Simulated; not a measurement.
## Run report: CH4ClZn, molecular dynamics (part 1 of 3)

- system: CH4ClZn, multiplicity 2
- method: UKS PBE0/def2-SVP

It belongs to a series of runs on one base structure; here: dynamics from the highest image of the converged band. Figures and captions count atoms from 1; the log counts them from 0 in places.

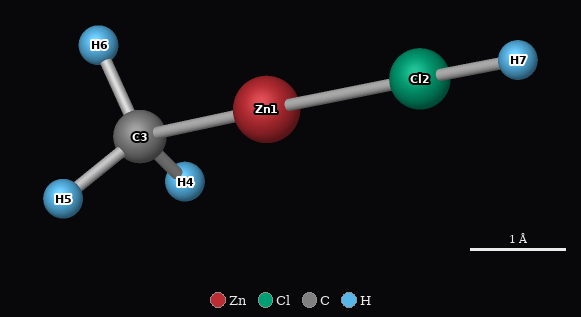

*The starting structure (ball-and-stick view, seen at a tilt; atoms are numbered from 1 in the order of the input). Sticks mark near contacts.*

## Input
```yaml
crystal:
  periodic: [false, false, false]
  atoms:
    - { symbol: Zn, position_ang: [0.008945, 0.008354, 0.052026] }
    - { symbol: Cl, position_ang: [0.003072, 0.002821, 2.435722] }
    - { symbol: C, position_ang: [0.000236, 0.000223, -1.921631] }
    - { symbol: H, position_ang: [0.274309, -0.997654, -2.298616] }
    - { symbol: H, position_ang: [-1.002798, 0.256347, -2.297446] }
    - { symbol: H, position_ang: [0.72232, 0.735396, -2.309579] }
    - { symbol: H, position_ang: [-0.006085, -0.00549, 3.958024] }
magnetization:
  spin_polarized: true
  initial_magnetization: 1
basis:
  gaussian: { orbitals: def2-SVP }
hamiltonian:
  xc: pbe0
md:
  timestep: 0.5
  n_steps: 200
  ensemble: nve
  temperature: 100.0
  initial_velocities: maxwell_boltzmann
  seed: 3114
```

Hardware: 2 threads of Arm Neoverse V2, 24 GiB of memory available, shared host.

Command:
```bash
dft run input.yaml --threads 2 --pin off --max-ram 3072MiB --backend cpu --events-out ev --progress --plain --runs-dir out
```

## The program's output
```
Engine: dft, aarch64-unknown-linux-gnu
Functional definition: PBE0
  parameter a = 0.25
  parameter kappa = 0.804
  parameter beta = 0.06672455060314922
  exchange = (1 - a)*pbe_x(kappa = kappa, mu = beta*pi^2/3) + a*exact_x
  correlation = pbe_c(beta = beta)
868 factors; integrals over basis functions are off by at most 3.2e-4 eV
mean field evaluation 1: about -62012.8367 eV, gradient 3.6e1 eV
mean field evaluation 2: about -62005.1464 eV, gradient 5.0e1 eV
mean field evaluation 4: about -62018.9844 eV, gradient 2.7e0 eV
mean field evaluation 8: about -62019.0841 eV, gradient 9.2e-2 eV
mean field evaluation 16: about -62019.0843 eV, gradient 7.9e-5 eV
mean field -62019.08427987 eV, -2279.1593092402 hartree, gradient 7.9e-5 eV, S^2 0.762453; 0 other end points of the search recorded, 0 dependent functions left out
the calculation of the forces begins
reference -62019.08432073 eV, -2279.1593107416 hartree; 29, 28 occupied and 54, 55 virtual orbitals, 868 factors
md step     0: t =     0.00 fs  T =   100.0 K  F+E_penalty+E_count = -62019.08427987 eV  E_kin = 0.064630 eV  conserved = -62019.01964987 eV  (30 SCF iters)
these checks for a lower state are left out or cut short: starts, cluster_reference, orbital_swaps, neighbouring_geometries, increment
868 factors; integrals over basis functions are off by at most 3.2e-4 eV
mean field -62019.08173869 eV, -2279.1592158535 hartree, gradient 1.8e-5 eV, S^2 0.762607; 0 other end points of the search recorded, 0 dependent functions left out
the calculation of the forces begins
reference -62019.08177956 eV, -2279.1592173554 hartree; 29, 28 occupied and 54, 55 virtual orbitals, 868 factors
md step     1: t =     0.50 fs  T =    96.2 K  F+E_penalty+E_count = -62019.08173869 eV  E_kin = 0.062146 eV  conserved = -62019.01959252 eV  (29 SCF iters)
[... from here on the SCF iterations and repeated set-up lines of each step are left out, up to the last step ...]
md step     2: t =     1.00 fs  T =    86.2 K  F+E_penalty+E_count = -62019.07514765 eV  E_kin = 0.055694 eV  conserved = -62019.01945382 eV  (28 SCF iters)
md step     3: t =     1.50 fs  T =    73.3 K  F+E_penalty+E_count = -62019.06665740 eV  E_kin = 0.047376 eV  conserved = -62019.01928110 eV  (29 SCF iters)
md step     4: t =     2.00 fs  T =    61.6 K  F+E_penalty+E_count = -62019.05896029 eV  E_kin = 0.039828 eV  conserved = -62019.01913182 eV  (29 SCF iters)
md step     5: t =     2.50 fs  T =    54.7 K  F+E_penalty+E_count = -62019.05438753 eV  E_kin = 0.035333 eV  conserved = -62019.01905500 eV  (29 SCF iters)
md step     6: t =     3.00 fs  T =    54.3 K  F+E_penalty+E_count = -62019.05414109 eV  E_kin = 0.035067 eV  conserved = -62019.01907399 eV  (29 SCF iters)
md step     7: t =     3.50 fs  T =    60.0 K  F+E_penalty+E_count = -62019.05792587 eV  E_kin = 0.038747 eV  conserved = -62019.01917873 eV  (30 SCF iters)
md step     8: t =     4.00 fs  T =    69.3 K  F+E_penalty+E_count = -62019.06410327 eV  E_kin = 0.044772 eV  conserved = -62019.01933108 eV  (30 SCF iters)
md step     9: t =     4.50 fs  T =    78.6 K  F+E_penalty+E_count = -62019.07028555 eV  E_kin = 0.050806 eV  conserved = -62019.01947976 eV  (28 SCF iters)
md step    10: t =     5.00 fs  T =    84.4 K  F+E_penalty+E_count = -62019.07414188 eV  E_kin = 0.054565 eV  conserved = -62019.01957710 eV  (29 SCF iters)
md step    11: t =     5.50 fs  T =    84.4 K  F+E_penalty+E_count = -62019.07415624 eV  E_kin = 0.054565 eV  conserved = -62019.01959113 eV  (29 SCF iters)
md step    12: t =     6.00 fs  T =    78.3 K  F+E_penalty+E_count = -62019.07013436 eV  E_kin = 0.050621 eV  conserved = -62019.01951357 eV  (29 SCF iters)
md step    13: t =     6.50 fs  T =    68.0 K  F+E_penalty+E_count = -62019.06332586 eV  E_kin = 0.043961 eV  conserved = -62019.01936476 eV  (29 SCF iters)
md step    14: t =     7.00 fs  T =    57.1 K  F+E_penalty+E_count = -62019.05608876 eV  E_kin = 0.036896 eV  conserved = -62019.01919264 eV  (29 SCF iters)
md step    15: t =     7.50 fs  T =    49.6 K  F+E_penalty+E_count = -62019.05112611 eV  E_kin = 0.032066 eV  conserved = -62019.01906054 eV  (29 SCF iters)
md step    16: t =     8.00 fs  T =    48.7 K  F+E_penalty+E_count = -62019.05049851 eV  E_kin = 0.031476 eV  conserved = -62019.01902269 eV  (29 SCF iters)
md step    17: t =     8.50 fs  T =    55.2 K  F+E_penalty+E_count = -62019.05479091 eV  E_kin = 0.035693 eV  conserved = -62019.01909796 eV  (29 SCF iters)
md step    18: t =     9.00 fs  T =    67.4 K  F+E_penalty+E_count = -62019.06282774 eV  E_kin = 0.043569 eV  conserved = -62019.01925865 eV  (29 SCF iters)
md step    19: t =     9.50 fs  T =    81.5 K  F+E_penalty+E_count = -62019.07210106 eV  E_kin = 0.052658 eV  conserved = -62019.01944277 eV  (29 SCF iters)
md step    20: t =    10.00 fs  T =    93.1 K  F+E_penalty+E_count = -62019.07972678 eV  E_kin = 0.060145 eV  conserved = -62019.01958222 eV  (31 SCF iters)
md step    21: t =    10.50 fs  T =    98.8 K  F+E_penalty+E_count = -62019.08350571 eV  E_kin = 0.063876 eV  conserved = -62019.01962929 eV  (29 SCF iters)
md step    22: t =    11.00 fs  T =    97.6 K  F+E_penalty+E_count = -62019.08267537 eV  E_kin = 0.063104 eV  conserved = -62019.01957116 eV  (29 SCF iters)
md step    23: t =    11.50 fs  T =    90.8 K  F+E_penalty+E_count = -62019.07811916 eV  E_kin = 0.058688 eV  conserved = -62019.01943115 eV  (29 SCF iters)
md step    24: t =    12.00 fs  T =    81.6 K  F+E_penalty+E_count = -62019.07201074 eV  E_kin = 0.052752 eV  conserved = -62019.01925852 eV  (29 SCF iters)
md step    25: t =    12.50 fs  T =    74.2 K  F+E_penalty+E_count = -62019.06704291 eV  E_kin = 0.047931 eV  conserved = -62019.01911227 eV  (29 SCF iters)
md step    26: t =    13.00 fs  T =    71.9 K  F+E_penalty+E_count = -62019.06550285 eV  E_kin = 0.046462 eV  conserved = -62019.01904086 eV  (29 SCF iters)
md step    27: t =    13.50 fs  T =    76.5 K  F+E_penalty+E_count = -62019.06851240 eV  E_kin = 0.049447 eV  conserved = -62019.01906508 eV  (28 SCF iters)
md step    28: t =    14.00 fs  T =    87.5 K  F+E_penalty+E_count = -62019.07569934 eV  E_kin = 0.056528 eV  conserved = -62019.01917143 eV  (29 SCF iters)
md step    29: t =    14.50 fs  T =   102.2 K  F+E_penalty+E_count = -62019.08539925 eV  E_kin = 0.066079 eV  conserved = -62019.01932060 eV  (29 SCF iters)
md step    30: t =    15.00 fs  T =   117.3 K  F+E_penalty+E_count = -62019.09527421 eV  E_kin = 0.075812 eV  conserved = -62019.01946185 eV  (29 SCF iters)
md step    31: t =    15.50 fs  T =   129.3 K  F+E_penalty+E_count = -62019.10311049 eV  E_kin = 0.083561 eV  conserved = -62019.01954974 eV  (28 SCF iters)
md step    32: t =    16.00 fs  T =   136.1 K  F+E_penalty+E_count = -62019.10754254 eV  E_kin = 0.087988 eV  conserved = -62019.01955483 eV  (28 SCF iters)
md step    33: t =    16.50 fs  T =   137.8 K  F+E_penalty+E_count = -62019.10852198 eV  E_kin = 0.089052 eV  conserved = -62019.01947034 eV  (30 SCF iters)
md step    34: t =    17.00 fs  T =   136.3 K  F+E_penalty+E_count = -62019.10741465 eV  E_kin = 0.088097 eV  conserved = -62019.01931718 eV  (30 SCF iters)
md step    35: t =    17.50 fs  T =   135.4 K  F+E_penalty+E_count = -62019.10665623 eV  E_kin = 0.087513 eV  conserved = -62019.01914304 eV  (29 SCF iters)
md step    36: t =    18.00 fs  T =   139.2 K  F+E_penalty+E_count = -62019.10899258 eV  E_kin = 0.089982 eV  conserved = -62019.01901066 eV  (27 SCF iters)
md step    37: t =    18.50 fs  T =   150.9 K  F+E_penalty+E_count = -62019.11650176 eV  E_kin = 0.097528 eV  conserved = -62019.01897360 eV  (28 SCF iters)
md step    38: t =    19.00 fs  T =   171.3 K  F+E_penalty+E_count = -62019.12977170 eV  E_kin = 0.110722 eV  conserved = -62019.01905018 eV  (27 SCF iters)
md step    39: t =    19.50 fs  T =   198.7 K  F+E_penalty+E_count = -62019.14762512 eV  E_kin = 0.128413 eV  conserved = -62019.01921219 eV  (29 SCF iters)
md step    40: t =    20.00 fs  T =   229.2 K  F+E_penalty+E_count = -62019.16755516 eV  E_kin = 0.148158 eV  conserved = -62019.01939758 eV  (28 SCF iters)
md step    41: t =    20.50 fs  T =   258.6 K  F+E_penalty+E_count = -62019.18668354 eV  E_kin = 0.167145 eV  conserved = -62019.01953842 eV  (29 SCF iters)
md step    42: t =    21.00 fs  T =   283.5 K  F+E_penalty+E_count = -62019.20281739 eV  E_kin = 0.183230 eV  conserved = -62019.01958770 eV  (32 SCF iters)
md step    43: t =    21.50 fs  T =   302.7 K  F+E_penalty+E_count = -62019.21518943 eV  E_kin = 0.195656 eV  conserved = -62019.01953376 eV  (28 SCF iters)
md step    44: t =    22.00 fs  T =   317.6 K  F+E_penalty+E_count = -62019.22464951 eV  E_kin = 0.205249 eV  conserved = -62019.01940074 eV  (28 SCF iters)
md step    45: t =    22.50 fs  T =   331.2 K  F+E_penalty+E_count = -62019.23329085 eV  E_kin = 0.214052 eV  conserved = -62019.01923898 eV  (28 SCF iters)
md step    46: t =    23.00 fs  T =   347.4 K  F+E_penalty+E_count = -62019.24366305 eV  E_kin = 0.224555 eV  conserved = -62019.01910772 eV  (28 SCF iters)
md step    47: t =    23.50 fs  T =   369.5 K  F+E_penalty+E_count = -62019.25784382 eV  E_kin = 0.238789 eV  conserved = -62019.01905449 eV  (28 SCF iters)
md step    48: t =    24.00 fs  T =   398.6 K  F+E_penalty+E_count = -62019.27669386 eV  E_kin = 0.257596 eV  conserved = -62019.01909799 eV  (27 SCF iters)
md step    49: t =    24.50 fs  T =   433.8 K  F+E_penalty+E_count = -62019.29956087 eV  E_kin = 0.280339 eV  conserved = -62019.01922224 eV  (27 SCF iters)
md step    50: t =    25.00 fs  T =   472.1 K  F+E_penalty+E_count = -62019.32452137 eV  E_kin = 0.305136 eV  conserved = -62019.01938532 eV  (27 SCF iters)
md step    51: t =    25.50 fs  T =   509.8 K  F+E_penalty+E_count = -62019.34903318 eV  E_kin = 0.329497 eV  conserved = -62019.01953604 eV  (27 SCF iters)
md step    52: t =    26.00 fs  T =   543.3 K  F+E_penalty+E_count = -62019.37074299 eV  E_kin = 0.351113 eV  conserved = -62019.01962966 eV  (28 SCF iters)
md step    53: t =    26.50 fs  T =   570.3 K  F+E_penalty+E_count = -62019.38819699 eV  E_kin = 0.368558 eV  conserved = -62019.01963882 eV  (27 SCF iters)
md step    54: t =    27.00 fs  T =   590.6 K  F+E_penalty+E_count = -62019.40127887 eV  E_kin = 0.381720 eV  conserved = -62019.01955902 eV  (28 SCF iters)
md step    55: t =    27.50 fs  T =   606.3 K  F+E_penalty+E_count = -62019.41127413 eV  E_kin = 0.391862 eV  conserved = -62019.01941228 eV  (28 SCF iters)
md step    56: t =    28.00 fs  T =   620.9 K  F+E_penalty+E_count = -62019.42050831 eV  E_kin = 0.401263 eV  conserved = -62019.01924565 eV  (28 SCF iters)
md step    57: t =    28.50 fs  T =   638.2 K  F+E_penalty+E_count = -62019.43159457 eV  E_kin = 0.412474 eV  conserved = -62019.01912058 eV  (28 SCF iters)
md step    58: t =    29.00 fs  T =   661.3 K  F+E_penalty+E_count = -62019.44648323 eV  E_kin = 0.427392 eV  conserved = -62019.01909134 eV  (28 SCF iters)
md step    59: t =    29.50 fs  T =   690.8 K  F+E_penalty+E_count = -62019.46565671 eV  E_kin = 0.446487 eV  conserved = -62019.01916995 eV  (28 SCF iters)
md step    60: t =    30.00 fs  T =   725.0 K  F+E_penalty+E_count = -62019.48788193 eV  E_kin = 0.468550 eV  conserved = -62019.01933175 eV  (28 SCF iters)
md step    61: t =    30.50 fs  T =   759.9 K  F+E_penalty+E_count = -62019.51062604 eV  E_kin = 0.491110 eV  conserved = -62019.01951589 eV  (28 SCF iters)
md step    62: t =    31.00 fs  T =   791.2 K  F+E_penalty+E_count = -62019.53100157 eV  E_kin = 0.511347 eV  conserved = -62019.01965469 eV  (28 SCF iters)
md step    63: t =    31.50 fs  T =   815.6 K  F+E_penalty+E_count = -62019.54681907 eV  E_kin = 0.527119 eV  conserved = -62019.01970042 eV  (28 SCF iters)
md step    64: t =    32.00 fs  T =   832.0 K  F+E_penalty+E_count = -62019.55733702 eV  E_kin = 0.537696 eV  conserved = -62019.01964080 eV  (28 SCF iters)
md step    65: t =    32.50 fs  T =   841.7 K  F+E_penalty+E_count = -62019.56346336 eV  E_kin = 0.543963 eV  conserved = -62019.01950007 eV  (27 SCF iters)
md step    66: t =    33.00 fs  T =   848.0 K  F+E_penalty+E_count = -62019.56737765 eV  E_kin = 0.548047 eV  conserved = -62019.01933022 eV  (29 SCF iters)
md step    67: t =    33.50 fs  T =   854.9 K  F+E_penalty+E_count = -62019.57171995 eV  E_kin = 0.552527 eV  conserved = -62019.01919260 eV  (27 SCF iters)
md step    68: t =    34.00 fs  T =   865.7 K  F+E_penalty+E_count = -62019.57863261 eV  E_kin = 0.559497 eV  conserved = -62019.01913585 eV  (27 SCF iters)
md step    69: t =    34.50 fs  T =   881.7 K  F+E_penalty+E_count = -62019.58900013 eV  E_kin = 0.569822 eV  conserved = -62019.01917783 eV  (27 SCF iters)
md step    70: t =    35.00 fs  T =   901.8 K  F+E_penalty+E_count = -62019.60216535 eV  E_kin = 0.582865 eV  conserved = -62019.01930059 eV  (27 SCF iters)
md step    71: t =    35.50 fs  T =   923.3 K  F+E_penalty+E_count = -62019.61620247 eV  E_kin = 0.596742 eV  conserved = -62019.01946012 eV  (27 SCF iters)
md step    72: t =    36.00 fs  T =   942.3 K  F+E_penalty+E_count = -62019.62860142 eV  E_kin = 0.608997 eV  conserved = -62019.01960433 eV  (27 SCF iters)
md step    73: t =    36.50 fs  T =   955.3 K  F+E_penalty+E_count = -62019.63709167 eV  E_kin = 0.617403 eV  conserved = -62019.01968897 eV  (27 SCF iters)
md step    74: t =    37.00 fs  T =   960.3 K  F+E_penalty+E_count = -62019.64034895 eV  E_kin = 0.620661 eV  conserved = -62019.01968749 eV  (26 SCF iters)
md step    75: t =    37.50 fs  T =   957.5 K  F+E_penalty+E_count = -62019.63841619 eV  E_kin = 0.618819 eV  conserved = -62019.01959739 eV  (27 SCF iters)
md step    76: t =    38.00 fs  T =   948.9 K  F+E_penalty+E_count = -62019.63273837 eV  E_kin = 0.613296 eV  conserved = -62019.01944262 eV  (26 SCF iters)
md step    77: t =    38.50 fs  T =   938.4 K  F+E_penalty+E_count = -62019.62576687 eV  E_kin = 0.606495 eV  conserved = -62019.01927234 eV  (27 SCF iters)
md step    78: t =    39.00 fs  T =   930.0 K  F+E_penalty+E_count = -62019.62017539 eV  E_kin = 0.601027 eV  conserved = -62019.01914848 eV  (26 SCF iters)
md step    79: t =    39.50 fs  T =   926.5 K  F+E_penalty+E_count = -62019.61789726 eV  E_kin = 0.598776 eV  conserved = -62019.01912138 eV  (26 SCF iters)
md step    80: t =    40.00 fs  T =   928.6 K  F+E_penalty+E_count = -62019.61935540 eV  E_kin = 0.600150 eV  conserved = -62019.01920511 eV  (26 SCF iters)
md step    81: t =    40.50 fs  T =   934.4 K  F+E_penalty+E_count = -62019.62325228 eV  E_kin = 0.603884 eV  conserved = -62019.01936849 eV  (27 SCF iters)
md step    82: t =    41.00 fs  T =   940.0 K  F+E_penalty+E_count = -62019.62705267 eV  E_kin = 0.607504 eV  conserved = -62019.01954837 eV  (27 SCF iters)
md step    83: t =    41.50 fs  T =   941.2 K  F+E_penalty+E_count = -62019.62795547 eV  E_kin = 0.608278 eV  conserved = -62019.01967779 eV  (25 SCF iters)
md step    84: t =    42.00 fs  T =   934.9 K  F+E_penalty+E_count = -62019.62393266 eV  E_kin = 0.604221 eV  conserved = -62019.01971213 eV  (25 SCF iters)
md step    85: t =    42.50 fs  T =   920.3 K  F+E_penalty+E_count = -62019.61443342 eV  E_kin = 0.594791 eV  conserved = -62019.01964231 eV  (25 SCF iters)
md step    86: t =    43.00 fs  T =   899.0 K  F+E_penalty+E_count = -62019.60053558 eV  E_kin = 0.581041 eV  conserved = -62019.01949506 eV  (25 SCF iters)
md step    87: t =    43.50 fs  T =   874.5 K  F+E_penalty+E_count = -62019.58453375 eV  E_kin = 0.565211 eV  conserved = -62019.01932307 eV  (26 SCF iters)
md step    88: t =    44.00 fs  T =   850.9 K  F+E_penalty+E_count = -62019.56911867 eV  E_kin = 0.549932 eV  conserved = -62019.01918693 eV  (26 SCF iters)
md step    89: t =    44.50 fs  T =   831.3 K  F+E_penalty+E_count = -62019.55642987 eV  E_kin = 0.537296 eV  conserved = -62019.01913372 eV  (31 SCF iters)
md step    90: t =    45.00 fs  T =   817.2 K  F+E_penalty+E_count = -62019.54731944 eV  E_kin = 0.528141 eV  conserved = -62019.01917894 eV  (27 SCF iters)
```

Cost: the PBE0/def2-SVP dynamics run behind this (7 atoms in its input) took 7.7 min (wall time) on 2 threads of Arm Neoverse V2. The machine was shared, so the time is rough. The program was a development build.
